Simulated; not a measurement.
**C$_{5}$H$_{10}$: single-point calculation**

The run: single-point calculation of C$_{5}$H$_{10}$ (1,1-dimethylcyclopropane). Method and program: r2SCAN0/6-31G*, RKS.

A bond length was changed on purpose from its optimised value.

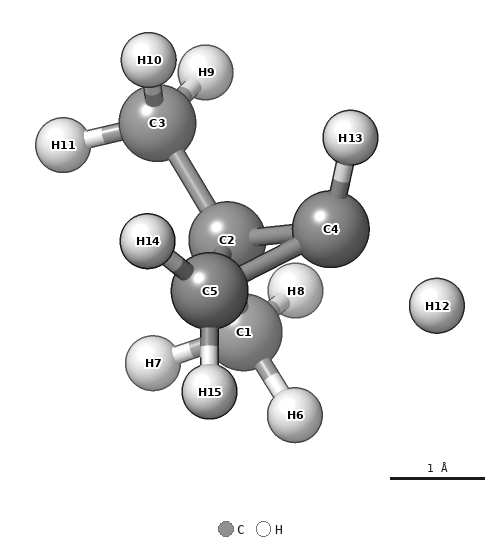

*The structure (ball-and-stick view, seen at a tilt; atoms are numbered from 1 in the order of the input). Sticks are drawn by distance; a stretched bond gets none, so the picture shows separate pieces.*

Bond lengths as drawn: C–C 1.50 to 1.51 Å and C–H 1.08 to 1.09 Å.

### Input
```yaml
crystal:
  periodic: [false, false, false]
  atoms:
    - {symbol: C, position_ang: [-0.861311, -0.769216, -0.798707]}
    - {symbol: C, position_ang: [0.282159, 0.016304, -0.214317]}
    - {symbol: C, position_ang: [1.644189, -0.398556, -0.703017]}
    - {symbol: C, position_ang: [0.159349, 0.479634, 1.205593]}
    - {symbol: C, position_ang: [0.056159, 1.468634, 0.078233]}
    - {symbol: H, position_ang: [-1.821001, -0.423196, -0.407747]}
    - {symbol: H, position_ang: [-0.888421, -0.670976, -1.888427]}
    - {symbol: H, position_ang: [-0.767411, -1.833706, -0.562267]}
    - {symbol: H, position_ang: [1.844369, -1.447526, -0.463287]}
    - {symbol: H, position_ang: [2.430939, 0.205244, -0.244727]}
    - {symbol: H, position_ang: [1.723269, -0.283826, -1.788587]}
    - {symbol: H, position_ang: [-1.017640, 0.157450, 1.909590]}
    - {symbol: H, position_ang: [1.054619, 0.498224, 1.816003]}
    - {symbol: H, position_ang: [0.881839, 2.154314, -0.071887]}
    - {symbol: H, position_ang: [-0.918851, 1.888004, -0.140697]}
basis:
  gaussian:
    orbitals: 6-31G_st_-spherical.json
hamiltonian:
  xc: {name: r2SCAN0}
accuracy: high
output: {orbitals: {seedname: orbitals}}
```

Command:
```bash
dft run in.yaml --threads 1 --pin off --max-ram 3480MiB --events-out events.jsonl --progress --plain --runs-dir runs
```

### What the program printed
```
Functional definition: r2SCAN0
  name "r2SCAN0"
  parameter a = 0.25
  parameter k0 = 0.174
  parameter k1 = 0.065
  parameter a1 = 4.9479
  exchange = (1 - a)*r2scan_x(k0 = k0, k1 = k1, a1 = a1) + a*exact_x
  correlation = r2scan_c
2355 factors; integrals over basis functions are off by at most 3.2e-9 eV
mean field evaluation 1: about -5335.9261 eV, gradient 5.0e1 eV
mean field evaluation 2: about -5334.9557 eV, gradient 5.4e1 eV
mean field evaluation 4: about -5342.3454 eV, gradient 1.5e0 eV
mean field evaluation 8: about -5342.7222 eV, gradient 1.1e-1 eV
mean field evaluation 16: about -5342.7223 eV, gradient 3.4e-5 eV
mean field -5342.72229358 eV, -196.3414228616 hartree, gradient 1.0e-8 eV, S^2 0.000000; 0 other end points of the search recorded, 0 dependent functions left out
reference -5342.72229404 eV, -196.3414228788 hartree; 20, 20 occupied and 70, 70 virtual orbitals, 2355 factors
Total energy: -5342.72229404 eV, -196.3414228788 hartree
```

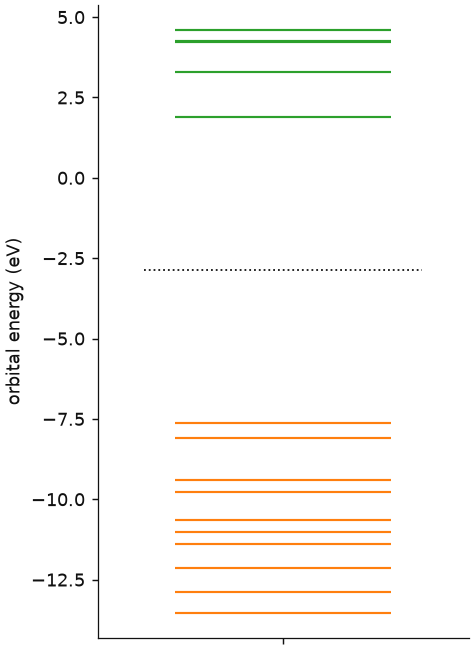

*Orbital energies near the frontier; the dotted line parts filled from empty levels, and levels within 0.02 eV of each other stand side by side.*

Highest filled −7.61 eV, lowest empty 1.88 eV, 9.49 eV apart.

### Key numbers

```tsv
quantity	value
outcome	converged
total energy	−196.341423 hartree
basis functions	90
SCF solution under orbital rotations	stable
HOMO	−7.61 eV
LUMO	1.88 eV
hardware	1 thread of Arm Neoverse V2, 24 GiB of memory available, shared host
wall time	20 s
peak memory	0.39 GiB
```
